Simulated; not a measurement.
Pa: atomic calculation

- system: the neutral protactinium atom in the configuration [Rn] 6d1 7s2 7p2 (6d3/2: 1, 7p1/2: 2).
- method: Dirac Kohn-Sham, LDA (Slater exchange, Perdew-Wang correlation), spin-unpolarised, spherical densities, point nucleus (the in-house radial solver)

**Input**
```
Z 91
configuration [Rn] 6d1 7s2 7p2
relativity Dirac
functional lda,pw
spin unpolarised
j_filling energy
nucleus point
c 137.035999084
```

Energies in input and log are in hartree, lengths in bohr.

**The program's output**
```
1s1/2   1   2.0000       -4142.49858291
2s1/2   1   2.0000        -770.87227247
2p1/2   1   2.0000        -743.10558510
2p3/2   1   4.0000        -609.93754695
3s1/2   1   2.0000        -194.21123782
3p1/2   1   2.0000        -181.60290373
3p3/2   1   4.0000        -151.01414366
3d3/2   1   4.0000        -130.95967884
3d5/2   1   6.0000        -124.71699519
4s1/2   1   2.0000         -49.45807938
4p1/2   1   2.0000         -43.80587281
4p3/2   1   4.0000         -35.86493401
4d3/2   1   4.0000         -26.83622120
4d5/2   1   6.0000         -25.37193456
4f5/2   1   6.0000         -13.50772108
4f7/2   1   8.0000         -13.13005188
5s1/2   1   2.0000         -11.29478355
5p1/2   1   2.0000          -9.11599345
5p3/2   1   4.0000          -7.24738499
5d3/2   1   4.0000          -4.05533808
5d5/2   1   6.0000          -3.77698781
6s1/2   1   2.0000          -2.03964031
6p1/2   1   2.0000          -1.38249387
6p3/2   1   4.0000          -1.03745753
6d3/2   1   1.0000          -0.27250036
6d5/2   1   0.0000          -0.24255810
7s1/2   1   2.0000          -0.25350841
7p1/2   1   2.0000          -0.12132662
7p3/2   1   0.0000          -0.08400996
Etot -27287.882865492382
Ekin 33282.545061764264
Encl -70276.02192533338
Eh 10160.134797990333
Exc -454.54079991360095
err 7.119340555719607e-09
it 13
```

**Slater integrals of the outer shells (hartree)**

| integral | value |
| --- | --- |
| F0(7p1/2,7p1/2) | 0.2029 |
| F2(7p1/2,7p1/2) | 0.1103 |
| F0(7p1/2,7s1/2) | 0.2225 |
| G1(7p1/2,7s1/2) | 0.1422 |
| F0(7p1/2,6d3/2) | 0.2415 |
| F2(7p1/2,6d3/2) | 0.0969 |
| G1(7p1/2,6d3/2) | 0.0637 |
| G3(7p1/2,6d3/2) | 0.0464 |

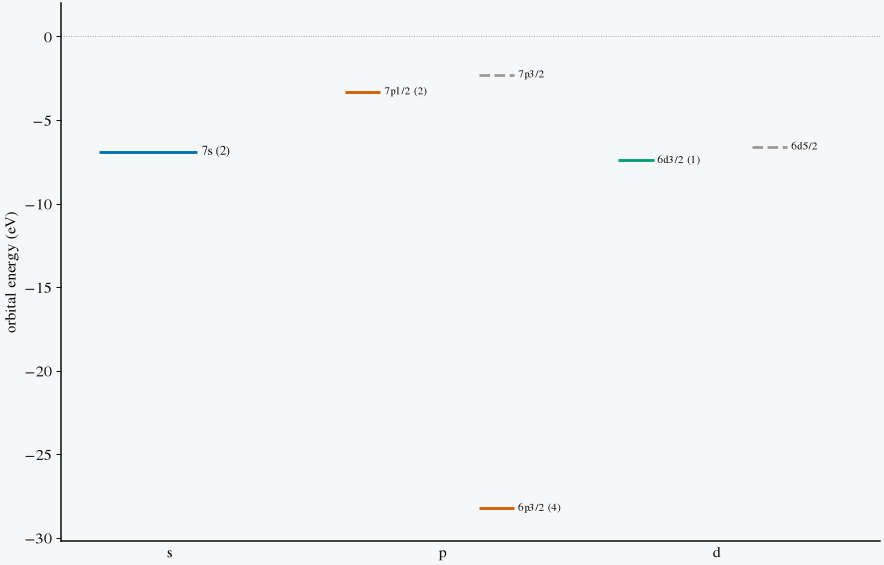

Fig. 1: The outer levels are drawn by angular momentum (occupations in brackets, the lower j at the left of each column, empty levels dashed). The highest occupied level is 7p1/2 at −3.30 eV. The highest 3 occupied levels, from the top down, are 7p1/2 (−3.30 eV), 7s (−6.90 eV), 6d3/2 (−7.42 eV). The lowest empty level drawn is 6d5/2 at −6.60 eV, below the highest occupied one, so this filling isn't the aufbau one. Spin-orbit splittings: 7p 1.02 eV, 6d 0.815 eV. The order isn't aufbau: the empty 6d5/2 level lies under the highest occupied one.

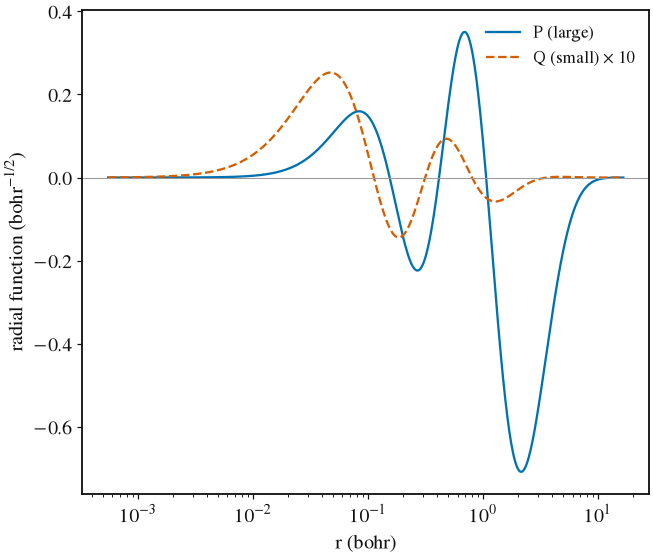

Fig. 2: The large and small radial components of the 6d3/2 spinor. The spinor has κ = 2: the large component has l = 2 and 3 radial nodes (r = 0.154, 0.415 and 1.06 bohr), the small one has l = 1. The small component carries 0.010 % of the norm; ⟨r⟩ = 2.57 bohr and the eigenvalue is −7.42 eV.

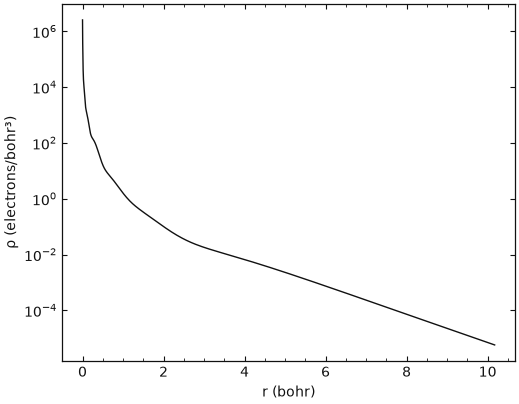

Fig. 3: The electron density ρ(r) on a logarithmic scale. The density falls from 2.6×10⁶ electrons/bohr³ at the inner end (r = 0.00055 bohr) to 0.001 at r = 5.74 bohr, a common measure of the size of an atom or ion. The steps in the slope mark the shells; the radial density has its minima at 0.018, 0.075 and 0.21 bohr.

**Results in brief**

```
                       quantity                      value
                        outcome                  converged
                   total energy        −27287.8829 hartree
                 kinetic energy         33282.5451 hartree
        electron–nucleus energy        −70276.0219 hartree
                 Hartree energy         10160.1348 hartree
    exchange–correlation energy        −454.540800 hartree
radius at density 0.001 e/bohr³                  5.74 bohr
                 SCF iterations                         13
                       hardware  1 CPU thread, shared host
```

Cost: the run behind this took 0.2 s (wall time) on one thread (processor not recorded).
